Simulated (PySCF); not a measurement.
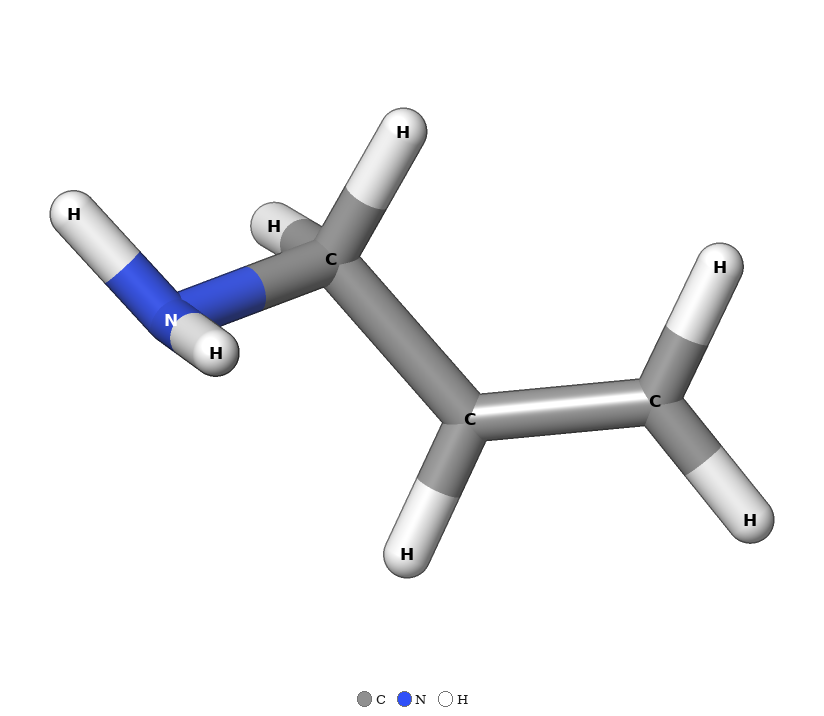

Computed geometry: GFN2-xTB optimisation. No frequency run is at hand to confirm it as a minimum. Level of theory: PBE0/def2-SVPD, gas phase (PySCF 2.14.0). Excitations: vertical, linear response.

### What is the HOMO energy (Kohn–Sham orbital)?

−6.97 eV.

### Give the lowest vertical singlet excitation at this level.

5.92 eV.

### Give the LUMO energy (Kohn–Sham orbital) at this level.

0.22 eV.

### Estimate the mean static polarisability.

47.9 bohr³.

Cost: the TDDFT PBE0/def2-SVPD run behind this (11 atoms in its input) took 13 s on one thread (processor not recorded).
